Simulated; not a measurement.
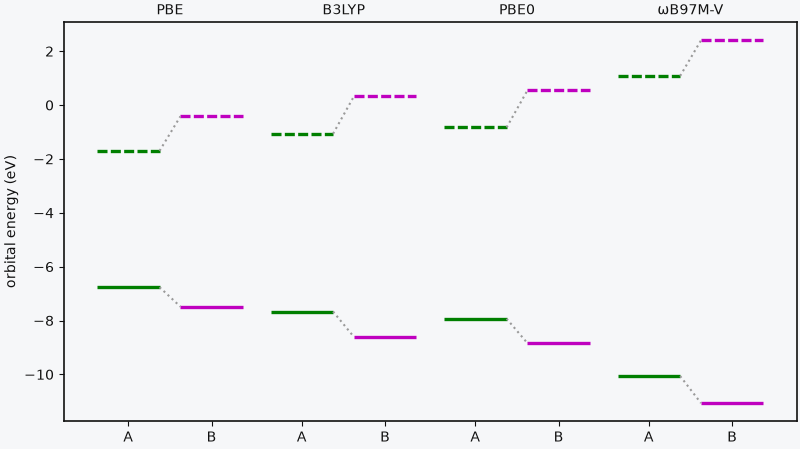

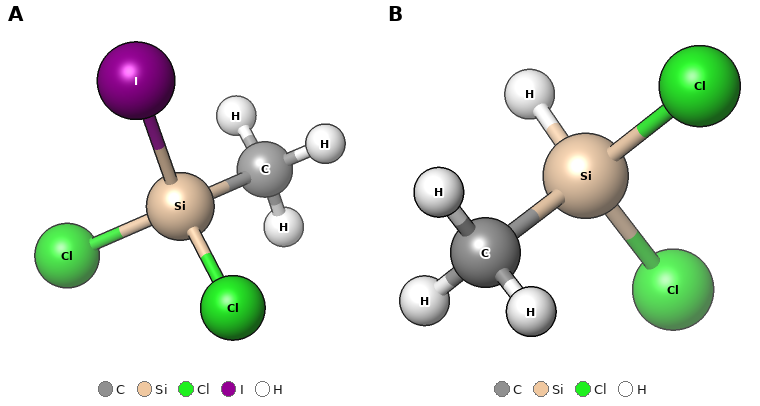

One change: A, CH₃Cl₂ISi (SMILES C[Si](Cl)(Cl)I), becomes B, CH₄Cl₂Si (SMILES C[SiH](Cl)Cl). I on Si is replaced by H. HOMO (solid) and LUMO (dashed) computed in def2-TZVPP at PBE0-D4/def2-TZVP geometries, both minima by their frequencies, gas phase. Empty levels above zero depend strongly on the basis.

What does the change do to HOMO and LUMO?

Answer. PBE: the HOMO falls by 0.72 eV, the LUMO rises by 1.28 eV, and the separation goes from 5.06 to 7.06 eV. B3LYP: the HOMO falls by 0.94 eV, the LUMO rises by 1.39 eV, and the separation goes from 6.60 to 8.93 eV. PBE0: the HOMO falls by 0.91 eV, the LUMO rises by 1.38 eV, and the separation goes from 7.10 to 9.39 eV. ωB97M-V: the HOMO falls by 1.00 eV, the LUMO rises by 1.32 eV, and the separation goes from 11.15 to 13.47 eV.

Do the functionals agree on the effect?

Answer. They agree on the direction for both levels; the HOMO shift lies between −1.00 and −0.72 eV and the LUMO shift between 1.28 and 1.39 eV, while the separations themselves differ by up to 6.4 eV between functionals.

Caveats: core potentials past krypton; spin-orbit coupling is left out, and with I it can shift these values.
